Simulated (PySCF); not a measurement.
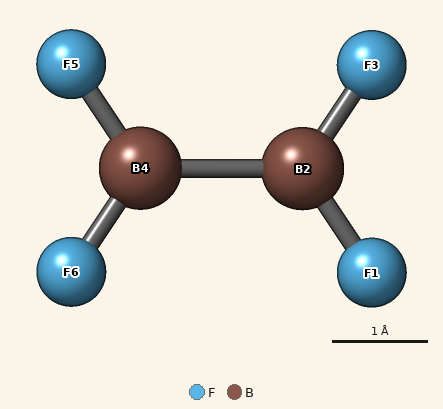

Fig. 1: The structure as given in the input (ball-and-stick view, seen on its broad side; atoms are numbered from 1 in the order of the input). Bond lengths as drawn: B–B 1.72 Å and B–F 1.32 Å.

# Single-point calculation of B₂F₄ (charge +1)

The run: single-point calculation of B₂F₄ (diboron tetrafluoride), charge +1, multiplicity 2. Method and program: B2PLYP/6-31G*, UKS (PySCF 2.14.0).

The geometry is that of the parent species in another charge or spin state. The geometry comes from this level: GFN2-xTB.

Input file (run.py)
```python
from pyscf import gto, dft, mp

mol = gto.Mole()
mol.atom = 'mol.xyz'
mol.spin = 1
mol.max_memory = 1860
mol.basis = '6-31g*'
mol.charge = 1
mol.verbose = 3
mol.build()

mf = dft.UKS(mol, xc='0.53*HF + 0.47*B88, 0.73*LYP')
mf.conv_tol = 1e-10
mf.grids.level = 5
mf.kernel()
if not mf.converged:
    mf = mf.newton().run(mf.mo_coeff, mf.mo_occ)

pt = mp.MP2(mf, frozen=6).run()
e_tot = mf.e_tot + 0.27 * pt.e_corr
print('PT2 part  %.8f' % (0.27 * pt.e_corr))
print('Final energy', e_tot)
```

File mol.xyz
```
6

F      0.772690    -0.727760     1.613350
B      0.286610    -0.709500     0.390460
F      0.292020    -1.901020    -0.167640
B     -0.286590     0.709540    -0.390440
F     -0.775350     0.727110    -1.612260
F     -0.289380     1.901640     0.166510
```

Launch command:
```bash
OMP_NUM_THREADS=1 python run.py
```

Output
```
WARN: HOMO -0.400226860468055 >= LUMO -0.400226860468055

converged SCF energy = -448.181269481149  <S^2> = 0.75761797  2S+1 = 2.0076035
E(UMP2) = -449.217830668053  E_corr = -1.03656118690364
E(SCS-UMP2) = -449.166541022878  E_corr = -0.985271541728341
PT2 part  -0.27987152
Final energy -448.4611410016133
```

Results in brief

```json
{"quantity": "outcome", "value": "converged"}
{"quantity": "total energy", "value": "−448.461141 hartree"}
{"quantity": "SCF energy", "value": "−448.181269 hartree"}
{"quantity": "basis functions", "value": "84"}
{"quantity": "⟨S²⟩", "value": "0.758"}
{"quantity": "hardware", "value": "1 thread of Arm Neoverse V1, 112 GiB of memory available, shared host"}
{"quantity": "wall time", "value": "38 s"}
{"quantity": "peak memory", "value": "0.44 GiB"}
```

Notes

Further notes kept with the run: dipole of an ion depends on the origin.
